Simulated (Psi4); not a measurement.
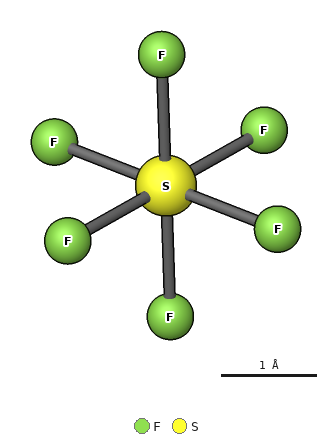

**Figure 1.** The structure (ball-and-stick view, seen at an oblique angle). Bond lengths as drawn: F–S 1.57 Å.

## Run report: SF$_{6}$ (charge +1), energy and gradient calculation

System: SF$_{6}$, charge +1, multiplicity 2.
Method: SVWN5/6-31G*, UKS (Psi4 1.11).

The run did not end well. The geometry is that of the parent species in another charge or spin state. The geometry comes from this level: PBE0-D4/def2-TZVP.

### The program's output
```
Psi4 1.11 release

gradient() will perform analytic gradient computation.

   => Loading Basis Set <=

    Name: 6-31G*
    Role: ORBITAL
    Keyword: BASIS

         ---------------------------------------------------------
                                   SCF
                              UKS Reference
                        1 Threads,   2098 MiB Core
         ---------------------------------------------------------

  ==> Geometry <==

    Molecular point group: c1
    Full point group: C1

    Geometry (in Angstrom), charge = 1, multiplicity = 2:

       Center              X                  Y                   Z               Mass
    ------------   -----------------  -----------------  -----------------  -----------------
         F            0.000000626618    -0.000000982738    -1.565177524209    18.998403162730
         S            0.000000626618    -0.000000982738     0.000000475791    31.972071174400
         F            0.000000626618    -1.565184982624     0.000019324945    18.998403162730
         F            0.000065096352     1.565187015934    -0.000000070563    18.998403162730
         F           -0.000061657582     0.000022510425     1.565185474375    18.998403162730
         F           -1.565186372293     0.000025242222    -0.000051700952    18.998403162730
         F            1.565180625765    -0.000047149388     0.000023695704    18.998403162730

  Running in c1 symmetry.

  Rotational constants: A =      0.09055  B =      0.09055  C =      0.09055 [cm^-1]
  Rotational constants: A =   2714.62899  B =   2714.62554  C =   2714.61390 [MHz]
  Nuclear repulsion =  565.564144245672878

  Charge       = 1
  Multiplicity = 2
  Electrons    = 69
  Nalpha       = 35
  Nbeta        = 34

  ==> Algorithm <==

  SCF Algorithm Type is PK.
  DIIS enabled.
  MOM disabled.
  Fractional occupation disabled.
  Guess Type is SAP.
  Energy threshold   = 1.00e-09
  Density threshold  = 1.00e-06
  Integral threshold = 1.00e-12

  ==> Primary Basis <==

  Basis Set: 6-31G*
    Blend: 6-31G*
    Number of shells: 44
    Number of basis functions: 102
    Number of Cartesian functions: 109
    Spherical Harmonics?: true
    Max angular momentum: 2

  ==> DFT Potential <==

   => LibXC <=

    Version 7.1.2

   => Composite Functional: SVWN5 <=

    Slater exchange
    Vosko, Wilk & Nusair (VWN5)

    Deriv               =              1
    GGA                 =          FALSE
    Meta                =          FALSE

    Exchange Hybrid     =          FALSE
    MP2 Hybrid          =          FALSE

   => Exchange Functionals <=

    1.0000         XC_LDA_X

   => Correlation Functionals <=

    1.0000     XC_LDA_C_VWN

   => LibXC Density Thresholds  <==

    XC_LDA_C_VWN:  1.00E-15
    XC_LDA_X:  1.00E-15

   => Molecular Quadrature <=

    Radial Scheme          =       TREUTLER
    Pruning Scheme         =           NONE
    Nuclear Scheme         =       TREUTLER

    Blocking Scheme        =         OCTREE
    BS radius alpha        =              1
    Pruning alpha          =              1
    Radial Points          =             99
    Spherical Points       =            590
    Total Points           =         388853
    Total Blocks           =           2880
    Max Points             =            256
    Max Functions          =             98
    Weights Tolerance      =       1.00E-15

  ==> Integral Setup <==

  Using in-core PK algorithm.
   Calculation information:
      Number of atoms:                   7
      Number of AO shells:              44
      Number of primitives:            117
      Number of atomic orbitals:       109
      Number of basis functions:       102

      Integral cutoff                 1.00e-12
      Number of threads:                 1

  Performing in-core PK
  Using 27599262 doubles for integral storage.
  We computed 437056 shell quartets total.
  Whereas there are 490545 unique shell quartets.

  ==> DiskJK: Disk-Based J/K Matrices <==

    J tasked:                  Yes
    K tasked:                   No
    wK tasked:                  No
    Memory [MiB]:             1333
    Schwarz Cutoff:          1E-12

  Cached 100.0% of DFT collocation blocks in 0.235 [GiB].

  Minimum eigenvalue in the overlap matrix is 1.6604469554E-02.
  Reciprocal condition number of the overlap matrix is 4.3970220010E-03.
    Using symmetric orthogonalization.

  ==> Pre-Iterations <==

  ==> SAP guess <==

   => Molecular Quadrature <=

    Radial Scheme          =       TREUTLER
    Pruning Scheme         =           NONE
    Nuclear Scheme         =       TREUTLER

    Blocking Scheme        =         OCTREE
    BS radius alpha        =              1
    Pruning alpha          =              1
    Radial Points          =             99
    Spherical Points       =            590
    Total Points           =         388853
    Total Blocks           =           2880
    Max Points             =            256
    Max Functions          =             98
    Weights Tolerance      =       1.00E-15

   -------------------------------------------------------
    Irrep   Nso     Nmo     Nalpha   Nbeta   Ndocc  Nsocc
   -------------------------------------------------------
     A        102     102      35      34      34       1
   -------------------------------------------------------
    Total     102     102      35      34      34       1
   -------------------------------------------------------

  ==> Iterations <==

                        Total Energy        Delta E     RMS |[F,P]|

   @UKS iter   1:  -991.16976732677847   -9.91170e+02   9.13269e-03 ADIIS/DIIS
   @UKS iter   2:  -990.86467240175739    3.05095e-01   1.23483e-02 ADIIS/DIIS/DAMP=30%
   @UKS iter   3:  -990.32601150565779    5.38661e-01   5.96066e-03 ADIIS/DIIS/DAMP=30%
   @UKS iter   4:  -990.81350277900401   -4.87491e-01   4.62731e-03 ADIIS/DIIS/DAMP=30%
   @UKS iter   5:  -991.27074233469125   -4.57240e-01   3.42698e-03 ADIIS/DIIS/DAMP=30%
   @UKS iter   6:  -991.42400181849644   -1.53259e-01   2.75496e-03 ADIIS/DIIS/DAMP=30%
   @UKS iter   7:  -991.47296752113175   -4.89657e-02   2.25922e-03 ADIIS/DIIS/DAMP=30%
   @UKS iter   8:  -991.46213010560552    1.08374e-02   2.38260e-03 ADIIS/DIIS/DAMP=30%
   @UKS iter   9:  -991.46072062305927    1.40948e-03   2.19150e-03 ADIIS/DIIS/DAMP=30%
   @UKS iter  10:  -991.45815108770319    2.56954e-03   2.25141e-03 ADIIS/DIIS/DAMP=30%
[... 130 lines of further cycles ...]
   @UKS iter 141:  -991.49060905444139   -7.69793e-04   1.30704e-03 ADIIS/DIIS/DAMP=30%
   @UKS iter 142:  -991.49620267481373   -5.59362e-03   1.11360e-03 ADIIS/DIIS/DAMP=30%
   @UKS iter 143:  -991.48571313638922    1.04895e-02   1.53509e-03 ADIIS/DIIS/DAMP=30%
   @UKS iter 144:  -991.47955873537933    6.15440e-03   3.12212e-03 ADIIS/DIIS/DAMP=30%
   @UKS iter 145:  -991.47312577860021    6.43296e-03   2.30955e-03 ADIIS/DIIS/DAMP=30%
   @UKS iter 146:  -991.47388766459596   -7.61886e-04   2.25007e-03 ADIIS/DIIS/DAMP=30%
   @UKS iter 147:  -991.47955371289186   -5.66605e-03   1.99616e-03 ADIIS/DIIS/DAMP=30%
   @UKS iter 148:  -991.48244276095284   -2.88905e-03   1.90030e-03 ADIIS/DIIS/DAMP=30%
   @UKS iter 149:  -991.47923084402601    3.21192e-03   2.13831e-03 ADIIS/DIIS/DAMP=30%
   @UKS iter 150:  -991.47668545596196    2.54539e-03   2.24146e-03 ADIIS/DIIS/DAMP=30%

PsiException: Could not converge SCF iterations in 150 iterations.

  Failed to converge.

psi4.driver.p4util.exceptions.SCFConvergenceError: Could not converge SCF iterations in 150 iterations.

Printing out the relevant lines from the Psithon --> Python processed input file:
    core.set_global_option("DFT_RADIAL_POINTS", 99)
    core.set_global_option("DFT_SPHERICAL_POINTS", 590)
    core.set_global_option("MAXITER", 150)
    core.set_global_option("DAMPING_PERCENTAGE", 30)
    core.set_global_option("GUESS", "sap")
--> e, wfn = gradient('scf', dft_functional={"name": "SVWN5", "x_functionals": {"LDA_X": {}}, "c_functionals": {"LDA_C_VWN": {}}}, return_wfn=True)
    oeprop(wfn, 'MAYER_INDICES', 'QUADRUPOLE', 'WIBERG_LOWDIN_INDICES')
    print_variables()

!-------------------------------------------------------!
!                                                       !
!  Could not converge SCF iterations in 150 iterations. !
!                                                       !
!-------------------------------------------------------!

    Psi4 run time: 0:03:30.93
```

This output came from the following input.

### The input (job.dat)
```
memory 2200 mb

molecule {
  1 2
  F
  S 1 1.565178
  F 2 1.565184 1 90.00069
  F 2 1.565188 1 89.99998 3 179.99764
  F 2 1.565185 3 90.00017 1 179.99772
  F 2 1.565187 1 89.99809 4 90.0014
  F 2 1.56518 1 90.00085 6 179.99927
  symmetry c1
}

set basis 6-31G*
set reference uks
set puream true
set e_convergence 1e-09
set d_convergence 1e-06
set scf_type pk
set dft_radial_points 99
set dft_spherical_points 590
set maxiter 150
set damping_percentage 30
set guess sap

e, wfn = gradient('scf', dft_functional={"name": "SVWN5", "x_functionals": {"LDA_X": {}}, "c_functionals": {"LDA_C_VWN": {}}}, return_wfn=True)
oeprop(wfn, 'MAYER_INDICES', 'QUADRUPOLE', 'WIBERG_LOWDIN_INDICES')
print_variables()
```

Command:
```bash
psi4 job.dat job.out -n 1
```

### Outcome

| quantity | value |
| --- | --- |
| outcome | not converged |
| hardware | 1 thread of AMD EPYC (Zen 3), 32 GiB of memory available, shared host |
| wall time | 3.5 min |
| peak memory | 0.71 GiB |

The run did not converge: “Could not converge SCF iterations in 150 iterations.” Its last values are not results.
